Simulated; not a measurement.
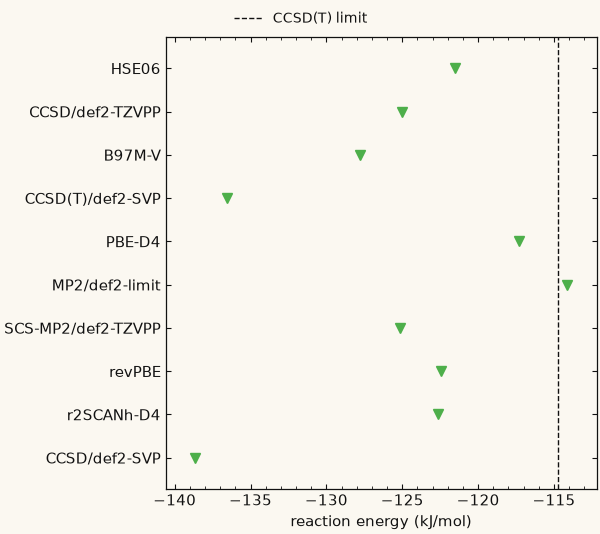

Electronic reaction energy of CH₆AlBFN (CB(F)[NH][AlH2]) + H₂O (O) → AlBNH₄OF (OB(F)[NH][AlH2]) + CH₄ (C) (SMILES in brackets) at several levels (functionals in def2-TZVPP unless a basis is named), isolated molecules at PBE0-D4 triple-zeta geometries, minima by their frequencies, no zero-point or thermal terms. The line is frozen-core CCSD(T) at the basis limit (MP2 extrapolated from triple and quadruple zeta, plus CCSD(T) less MP2 in a smaller set). No dispersion term is added to HSE06 and revPBE. The distance of CCSD/def2-TZVPP, CCSD(T)/def2-SVP, SCS-MP2/def2-TZVPP and CCSD/def2-SVP to the limit includes basis error. The limit lies 6.9 kJ/mol from CCSD(T)/def2-TZVPP, so the line itself is uncertain by a part of that.

What range do the values span, the line included?

Answer. From −138.6 kJ/mol (CCSD/def2-SVP) to −114.2 kJ/mol (MP2/def2-limit).

Give the values.

Answer.
```csv
level,kJ/mol,less CCSD(T) limit
HSE06,−121.5,−6.8
CCSD/def2-TZVPP,−125.0,−10.3
B97M-V,−127.8,−13.1
CCSD(T)/def2-SVP,−136.6,−21.8
PBE-D4,−117.3,−2.6
MP2/def2-limit,−114.2,0.6
SCS-MP2/def2-TZVPP,−125.2,−10.4
revPBE,−122.4,−7.7
r2SCANh-D4,−122.7,−7.9
CCSD/def2-SVP,−138.6,−23.9
CCSD(T) limit,−114.7,0.0
```

Caveats: one conformer of each flexible molecule.
